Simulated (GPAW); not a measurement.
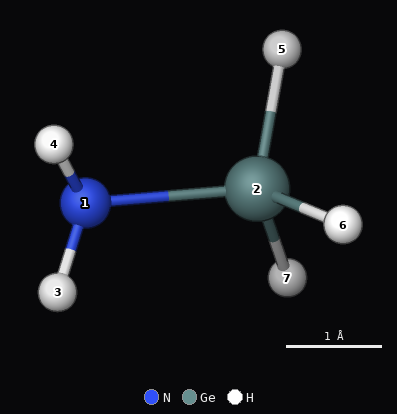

*The structure as given in the input (ball-and-stick view, seen at a tilt; atoms are numbered from 1 in the order of the input). Sticks mark near contacts.*

Bond lengths as drawn: Ge–H 1.54 to 1.55 Å, Ge–N 1.84 Å and H–N 1.01 Å.

**Property calculation of GeNH$_{5}$**

The run: property calculation of GeNH$_{5}$. Method and program: LDA (PW92)/sz(dzp), RKS, scalar-relativistic datasets (GPAW 26.7.0).

The geometry comes from this level: PBE0-D4/def2-TZVP.

**Output**
```
__  _  _
 | _ |_)|_||  |
 |__||  | ||/\| - 26.7.0

units:  Angstrom and eV
cores:  1
OpenMP: False

Versions:
  Python: 3.12.14
  ASE:    3.29.0
  Numpy:  2.5.5
  Scipy:  1.18.1
  Libxc:  7.0.0

        _gpaw.cpython-312-aarch64-linux-gnu.so

Input parameters:
  mode=LCAO(),
  basis={'default': 'sz(dzp)'},
  h=0.25,
  maxiter=100,
  symmetry=Symmetry(point_group=False, time_reversal=False),
  xc=XC(name='LDA')
        .----------------------------.
       /|                            |
      / |                            |
     /  |                            |
    /   |                            |
   /    |                            |
  /     |                            |
 *      |                            |
 |      |         H                  |
 |      |                            |
 |      |         HGe  H             |
 |      |      H NH                  |
 |      |                            |
 |      |                            |
 |      .----------------------------.
 |     /                            /
 |    /                            /
 |   /                            /
 |  /                            /
 | /                            /
 |/                            /
 *----------------------------*

Atoms  # Å, Bohr magnetons
|   | symbol |        x |        y |        z |    initial magnetic moments |
|---|--------|----------|----------|----------|-----------------------------|
| 0 |      N | 5.475000 | 4.972100 | 5.748800 | ( 0.0000,  0.0000,  0.0000) |
| 1 |     Ge | 5.740300 | 6.795800 | 5.733700 | ( 0.0000,  0.0000,  0.0000) |
| 2 |      H | 5.945300 | 4.500000 | 6.509200 | ( 0.0000,  0.0000,  0.0000) |
| 3 |      H | 4.500000 | 4.705300 | 5.770400 | ( 0.0000,  0.0000,  0.0000) |
| 4 |      H | 5.006000 | 7.342000 | 4.500000 | ( 0.0000,  0.0000,  0.0000) |
| 5 |      H | 5.217400 | 7.531500 | 6.991000 | ( 0.0000,  0.0000,  0.0000) |
| 6 |      H | 7.254900 | 7.025700 | 5.621600 | ( 0.0000,  0.0000,  0.0000) |

Unit cell  # Å
| periodic |         x |         y |         z |   lengths |    angles |
|----------|-----------|-----------|-----------|-----------|-----------|
|       no | 11.754900 |  0.000000 |  0.000000 | 11.754900 | 90.000000 |
|       no |  0.000000 | 12.031500 |  0.000000 | 12.031500 | 90.000000 |
|       no |  0.000000 |  0.000000 | 11.491000 | 11.491000 | 90.000000 |

Number of symmetries: 1
Symmetry operations  # r_c * U_cc + t_c -> r_c
|   | kind |            matrix            |
|---|------|------------------------------|
| 0 |  E   |  1, 0, 0,  0, 1, 0,  0, 0, 1 |

BZ-sampling:
  Number of BZ points: 1
  Number of IBZ points: 1

  Monkhorst-Pack size: [1, 1, 1]
  Monkhorst-Pack shift: [0, 0, 0]

K-points  # in reciprocal-cell coordinates
|   |                                coordinates |     weight |
|---|--------------------------------------------|------------|
| 0 | (  0.00000000,   0.00000000,   0.00000000) | 1.00000000 |

basis functions: 13
Spin-components: 1 (collinear spins)
Bands:           13
Projectors:      25
Spin-degeneracy: 2
Datatype:        <class 'float'>

  Storage: CPU
  Wave functions: 1_352 bytes (1_352 per core)

Parallelization:
  kpt:    1
  domain: 1
  band:   1

Density:
  Valence electrons: 14.0
  Components: 1
  Grid points: [48 48 44]
  Charge: 0.0  # |e|

Potential:
  Grid points: [48 48 44]

species:
  N:
    name:    Nitrogen
    Z:       7.0
    valence: 5
    core:    2
    charge:  0.0  # [|e|]
    file:    N.LDA.gz
    compensation charges:
      type: gauss
      rc: 0.18  # [Å]
      lmax: 2
    cutoffs:
      filter: 1.11  # [Å]
      core: 0.96  # [Å]
    projectors
    | kind |    occ | energy [eV] | rcut [Å] |
    |------|--------|-------------|----------|
    |   2s |  2.000 |     -18.420 |    0.603 |
    |   2p |  3.000 |      -7.237 |    0.529 |
    |    s |        |       8.791 |    0.603 |
    |    p |        |      19.974 |    0.529 |
    |    d |        |       0.000 |    0.577 |

    LCAO basis set for N:
      Name: sz(dzp)
      File: N.dzp.basis.gz
      Number of radial functions: 2
      Number of spherical harmonics: 4
        l=0, rc=4.8594 Bohr: 2s-sz confined orbital
        l=1, rc=6.0625 Bohr: 2p-sz confined orbital
      Number of RI-basis functions 0

  Ge:
    name:    Germanium
    Z:       32.0
    valence: 4
    core:    28
    charge:  0.0  # [|e|]
    file:    Ge.LDA.gz
    compensation charges:
      type: gauss
      rc: 0.32  # [Å]
      lmax: 2
    cutoffs:
      filter: 1.77  # [Å]
      core: 3.42  # [Å]
    projectors
    | kind |    occ | energy [eV] | rcut [Å] |
    |------|--------|-------------|----------|
    |   4s |  2.000 |     -11.940 |    1.005 |
    |   4p |  2.000 |      -4.047 |    1.005 |
    |    s |        |      15.272 |    1.005 |
    |    p |        |      23.164 |    1.005 |
    |    d |        |       0.000 |    1.005 |

    LCAO basis set for Ge:
      Name: sz(dzp)
      File: Ge.dzp.basis.gz
      Number of radial functions: 2
      Number of spherical harmonics: 4
        l=0, rc=6.6406 Bohr: 4s-sz confined orbital
        l=1, rc=8.9688 Bohr: 4p-sz confined orbital
      Number of RI-basis functions 0

  H:
    name:    Hydrogen
    Z:       1.0
    valence: 1
    core:    0
    charge:  0.0  # [|e|]
    file:    H.LDA.gz
    compensation charges:
      type: gauss
      rc: 0.15  # [Å]
      lmax: 2
    cutoffs:
      filter: 0.85  # [Å]
      core: 0.53  # [Å]
    projectors
    | kind |    occ | energy [eV] | rcut [Å] |
    |------|--------|-------------|----------|
    |   1s |  1.000 |      -6.353 |    0.476 |
    |    s |        |      20.858 |    0.476 |
    |    p |        |       0.000 |    0.476 |

    LCAO basis set for H:
      Name: sz(dzp)
      File: H.dzp.basis.gz
      Number of radial functions: 1
      Number of spherical harmonics: 1
        l=0, rc=6.4219 Bohr: 1s-sz confined orbital
      Number of RI-basis functions 0

Reference energy: -58549.336949  # eV

eigensolver:
  <gpaw.new.lcao.eigensolver.LCAOEigensolver object at 0xf383ca38ad80>
density mixing:
  MSR1-Mixer
  Pratt-step length: 0.05
  Maximum mixing coefficient: 0.75
  Old densities: 10
  SVD Regularization: 0.005
  Good broyden scale: 1.0
  Trust region scale: 1.0
  Backstep threshold: 4.0
  History deletion threshold: 6.0
  Fourier metric: weight=20.0, sigma=0.015

occupation numbers:
  # Zero width

FastPoissonSolver using
    Stencil: 6*3+1=19 point O(h^6) finite-difference Laplacian
    FFT axes: []
    FST axes: [np.int64(2), np.int64(0), np.int64(1)]

xc functional:
  name: None
interpolation: tri-quintic # 5. degree polynomial

        .----------------------------.
       /|                            |
      / |                            |
     /  |                            |
    /   |                            |
   /    |                            |
  /     |                            |
 *      |                            |
 |      |         H                  |
 |      |                            |
 |      |         HGe  H             |
 |      |      H NH                  |
 |      |                            |
 |      |                            |
 |      .----------------------------.
 |     /                            /
 |    /                            /
 |   /                            /
 |  /                            /
 | /                            /
 |/                            /
 *----------------------------*

Atoms  # Å, Bohr magnetons
|   | symbol |        x |        y |        z |    initial magnetic moments |
|---|--------|----------|----------|----------|-----------------------------|
| 0 |      N | 5.475000 | 4.972100 | 5.748800 | ( 0.0000,  0.0000,  0.0000) |
| 1 |     Ge | 5.740300 | 6.795800 | 5.733700 | ( 0.0000,  0.0000,  0.0000) |
| 2 |      H | 5.945300 | 4.500000 | 6.509200 | ( 0.0000,  0.0000,  0.0000) |
| 3 |      H | 4.500000 | 4.705300 | 5.770400 | ( 0.0000,  0.0000,  0.0000) |
| 4 |      H | 5.006000 | 7.342000 | 4.500000 | ( 0.0000,  0.0000,  0.0000) |
| 5 |      H | 5.217400 | 7.531500 | 6.991000 | ( 0.0000,  0.0000,  0.0000) |
| 6 |      H | 7.254900 | 7.025700 | 5.621600 | ( 0.0000,  0.0000,  0.0000) |

Unit cell  # Å
| periodic |         x |         y |         z |   lengths |    angles |
|----------|-----------|-----------|-----------|-----------|-----------|
|       no | 11.754900 |  0.000000 |  0.000000 | 11.754900 | 90.000000 |
|       no |  0.000000 | 12.031500 |  0.000000 | 12.031500 | 90.000000 |
|       no |  0.000000 |  0.000000 | 11.491000 | 11.491000 | 90.000000 |

Number of symmetries: 1
Symmetry operations  # r_c * U_cc + t_c -> r_c
|   | kind |            matrix            |
|---|------|------------------------------|
| 0 |  E   |  1, 0, 0,  0, 1, 0,  0, 0, 1 |

BZ-sampling:
  Number of BZ points: 1
  Number of IBZ points: 1

  Monkhorst-Pack size: [1, 1, 1]
  Monkhorst-Pack shift: [0, 0, 0]

K-points  # in reciprocal-cell coordinates
|   |                                coordinates |     weight |
|---|--------------------------------------------|------------|
| 0 | (  0.00000000,   0.00000000,   0.00000000) | 1.00000000 |

basis functions: 13
Spin-components: 1 (collinear spins)
Bands:           13
Projectors:      25
Spin-degeneracy: 2
Datatype:        <class 'float'>

  Storage: CPU
  Wave functions: 1_352 bytes (1_352 per core)

Parallelization:
  kpt:    1
  domain: 1
  band:   1

Density:
  Valence electrons: 14.0
  Components: 1
  Grid points: [48 48 44]
  Charge: 0.0  # |e|

Potential:
  Grid points: [48 48 44]

species:
  N:
    name:    Nitrogen
    Z:       7.0
    valence: 5
    core:    2
    charge:  0.0  # [|e|]
    file:    N.LDA.gz
    compensation charges:
      type: gauss
      rc: 0.18  # [Å]
      lmax: 2
    cutoffs:
      filter: 1.11  # [Å]
      core: 0.96  # [Å]
    projectors
    | kind |    occ | energy [eV] | rcut [Å] |
    |------|--------|-------------|----------|
    |   2s |  2.000 |     -18.420 |    0.603 |
    |   2p |  3.000 |      -7.237 |    0.529 |
    |    s |        |       8.791 |    0.603 |
    |    p |        |      19.974 |    0.529 |
    |    d |        |       0.000 |    0.577 |

    LCAO basis set for N:
      Name: sz(dzp)
      File: N.dzp.basis.gz
      Number of radial functions: 2
      Number of spherical harmonics: 4
        l=0, rc=4.8594 Bohr: 2s-sz confined orbital
        l=1, rc=6.0625 Bohr: 2p-sz confined orbital
      Number of RI-basis functions 0

  Ge:
    name:    Germanium
    Z:       32.0
    valence: 4
    core:    28
    charge:  0.0  # [|e|]
    file:    Ge.LDA.gz
    compensation charges:
      type: gauss
      rc: 0.32  # [Å]
      lmax: 2
    cutoffs:
      filter: 1.77  # [Å]
      core: 3.42  # [Å]
    projectors
    | kind |    occ | energy [eV] | rcut [Å] |
    |------|--------|-------------|----------|
    |   4s |  2.000 |     -11.940 |    1.005 |
    |   4p |  2.000 |      -4.047 |    1.005 |
    |    s |        |      15.272 |    1.005 |
    |    p |        |      23.164 |    1.005 |
    |    d |        |       0.000 |    1.005 |

    LCAO basis set for Ge:
      Name: sz(dzp)
      File: Ge.dzp.basis.gz
      Number of radial functions: 2
      Number of spherical harmonics: 4
        l=0, rc=6.6406 Bohr: 4s-sz confined orbital
        l=1, rc=8.9688 Bohr: 4p-sz confined orbital
      Number of RI-basis functions 0

  H:
    name:    Hydrogen
    Z:       1.0
    valence: 1
    core:    0
    charge:  0.0  # [|e|]
    file:    H.LDA.gz
    compensation charges:
      type: gauss
      rc: 0.15  # [Å]
      lmax: 2
    cutoffs:
      filter: 0.85  # [Å]
      core: 0.53  # [Å]
    projectors
    | kind |    occ | energy [eV] | rcut [Å] |
    |------|--------|-------------|----------|
    |   1s |  1.000 |      -6.353 |    0.476 |
    |    s |        |      20.858 |    0.476 |
    |    p |        |       0.000 |    0.476 |

    LCAO basis set for H:
      Name: sz(dzp)
      File: H.dzp.basis.gz
      Number of radial functions: 1
      Number of spherical harmonics: 1
        l=0, rc=6.4219 Bohr: 1s-sz confined orbital
      Number of RI-basis functions 0

Reference energy: -58549.336949  # eV

eigensolver:
  <gpaw.new.lcao.eigensolver.LCAOEigensolver object at 0xf383c5ce04a0>
density mixing:
  MSR1-Mixer
  Pratt-step length: 0.05
  Maximum mixing coefficient: 0.75
  Old densities: 10
  SVD Regularization: 0.005
  Good broyden scale: 1.0
  Trust region scale: 1.0
  Backstep threshold: 4.0
  History deletion threshold: 6.0
  Fourier metric: weight=20.0, sigma=0.015

occupation numbers:
  # Zero width

FastPoissonSolver using
    Stencil: 6*3+1=19 point O(h^6) finite-difference Laplacian
    FFT axes: []
    FST axes: [np.int64(2), np.int64(0), np.int64(1)]

xc functional:
  name: None
interpolation: tri-quintic # 5. degree polynomial

Initialization done in: 1.124 s

convergence criteria:
- Maximum [total energy] change in last 3 cyles: 0.0005 eV / valence electron
- Maximum integral of absolute [dens]ity change: 0.0001 electrons / valence electron
- Maximum integral of absolute [eigenst]ate change: 4e-08 eV^2 / valence electron
maximum number of iterations: 100

SCF iterations
|iter     |     time |      energy | eigst |  dens |
|---------|----------|-------------|-------|-------|
|iter:   1| 00:00:01 |  -26.493846 |      c|       |
|iter:   2| 00:00:01 |  -26.121435 |      c| -0.75 |
|iter:   3| 00:00:01 |  -24.616064 |      c| -0.80 |
|iter:   4| 00:00:01 |  -24.575437 |      c| -1.47 |
|iter:   5| 00:00:01 |  -24.566448 |      c| -1.81 |
|iter:   6| 00:00:02 |  -24.566108 |      c| -2.49 |
|iter:   7| 00:00:02 |  -24.566094c|      c| -3.20 |
|iter:   8| 00:00:02 |  -24.566093c|      c| -4.12c|

Converged in 8 steps
SCF loop duration: 0.846 s (0.106 s/step)
Energy contributions relative to reference atoms: (reference = -58549.336949)

Energy contributions:
  Kinetic:           8.722820
  Coulomb:         -11.268833
  Zero:              0.530428
  External:          0.000000
  Xc:              -22.550509
  Entropy:           0.000000
  Spinorbit:         0.000000
  ----------------------------
  Free energy:     -24.566093
  Extrapolated:    -24.566093

dipole moment: (-0.156499, -0.126294, 0.279162)  # |e|*Ang

Fermi level: -3.302
Eigenvalues  # (at kpt = [0.000, 0.000, 0.000])
| band index |      eig [eV] | occ [0-2] |
|------------|---------------|-----------|
|          0 |       -22.284 |     2.000 |
|          1 |       -15.916 |     2.000 |
|          2 |       -13.039 |     2.000 |
|          3 |       -10.772 |     2.000 |
|          4 |        -9.758 |     2.000 |
|          5 |        -9.675 |     2.000 |
|          6 |        -6.327 |     2.000 |
|          7 |        -0.277 |     0.000 |
|          8 |         0.357 |     0.000 |
|          9 |         1.652 |     0.000 |
|         10 |         2.126 |     0.000 |
|         11 |         4.549 |     0.000 |
|         12 |         5.663 |     0.000 |

Gap: 6.050 eV
Transition (v -> c):
  (s=0, k=0, n=6, [0.00, 0.00, 0.00]) -> (s=0, k=0, n=7, [0.00, 0.00, 0.00])
No difference between direct/indirect transitions
vacuum-level: 0.000  # V
Energy = -24.56609 eV

Forces  # eV/Ang
|        x |        y |        z |
|----------|----------|----------|
|  0.27880 |  4.68828 | -2.70849 |  # N    0
| -0.22419 | -1.88944 | -0.08723 |  # Ge   1
|  2.19304 | -2.37939 |  2.24623 |  # H    2
| -4.30910 | -1.37198 |  0.29555 |  # H    3
| -1.06014 |  0.50038 | -1.31764 |  # H    4
| -0.76861 |  1.18404 |  1.32250 |  # H    5
|  2.10992 |  0.44166 |  0.08859 |  # H    6

Force computation time: 0.027  # s
Forces (eV/Ang)
N     0.2788    4.6883   -2.7085
Ge   -0.2242   -1.8894   -0.0872
H     2.1930   -2.3794    2.2462
H    -4.3091   -1.3720    0.2955
H    -1.0601    0.5004   -1.3176
H    -0.7686    1.1840    1.3225
H     2.1099    0.4417    0.0886
Dipole                  1.653 D
HOMO                    -6.327 eV
LUMO                    -0.277 eV
Gap: 6.050 eV
```

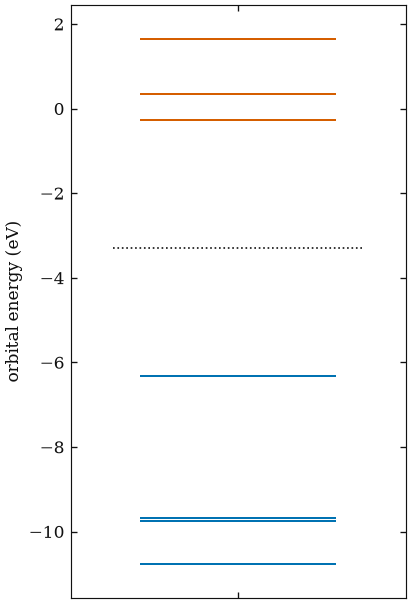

*Orbital energies near the frontier; the dotted line parts filled from empty levels, and levels within 0.02 eV of each other stand side by side.*

Highest filled −6.33 eV, lowest empty −0.28 eV, 6.05 eV apart.

This output came from the following input.

**Input (run.py)**
```python
import numpy as np
from ase.io import read
from ase.units import Debye
from gpaw import GPAW

atoms = read('geh5n.sdf')
atoms.center(vacuum=4.5)

calc = GPAW(mode='lcao',
            basis='sz(dzp)',
            h=0.25,
            xc='LDA',
            maxiter=100,
            symmetry='off',
            txt='-')
atoms.calc = calc

energy = atoms.get_potential_energy()
print(f'Energy = {energy:.5f} eV')
forces = atoms.get_forces()
print('Forces (eV/Ang)')
for symbol, f in zip(atoms.symbols, forces):
    print(f'{symbol:2} {f[0]:9.4f} {f[1]:9.4f} {f[2]:9.4f}')
dipole = atoms.get_dipole_moment() / Debye
print(f'Dipole                  {np.linalg.norm(dipole):.3f} D')
homo, lumo = calc.get_homo_lumo()
print(f'HOMO                    {homo:.3f} eV')
print(f'LUMO                    {lumo:.3f} eV')
print(f'Gap: {lumo - homo:.3f} eV')
```

**File geh5n.sdf**
```

     RDKit          3D

  7  6  0  0  0  0  0  0  0  0999 V2000
   -0.1075   -1.1622   -0.0970 N   0  0  0  0  0  0  0  0  0  0  0  0
    0.1578    0.6615   -0.1121 Ge  0  0  0  0  0  4  0  0  0  0  0  0
    0.3628   -1.6343    0.6634 H   0  0  0  0  0  0  0  0  0  0  0  0
   -1.0825   -1.4290   -0.0754 H   0  0  0  0  0  0  0  0  0  0  0  0
   -0.5765    1.2077   -1.3458 H   0  0  0  0  0  0  0  0  0  0  0  0
   -0.3651    1.3972    1.1452 H   0  0  0  0  0  0  0  0  0  0  0  0
    1.6724    0.8914   -0.2242 H   0  0  0  0  0  0  0  0  0  0  0  0
  2  1  1  0
  3  1  1  0
  4  1  1  0
  5  2  1  0
  6  2  1  0
  7  2  1  0
M  END
$$$$
```

Command:
```bash
python3 run.py
```

**Results in brief**

```csv
quantity,value
outcome,converged
energy relative to the program's reference atoms,−24.5661 eV
basis functions,13
largest force,5.422 eV/Å
HOMO,−6.33 eV
LUMO,−0.28 eV
dipole moment,1.65 D
hardware,"1 thread of Arm Neoverse V2, 24 GiB of memory available, shared host"
wall time,2.5 s
peak memory,0.3 GiB
```

**Remarks**

On so coarse a grid the energy depends on the position of the molecule, which gives spurious forces.
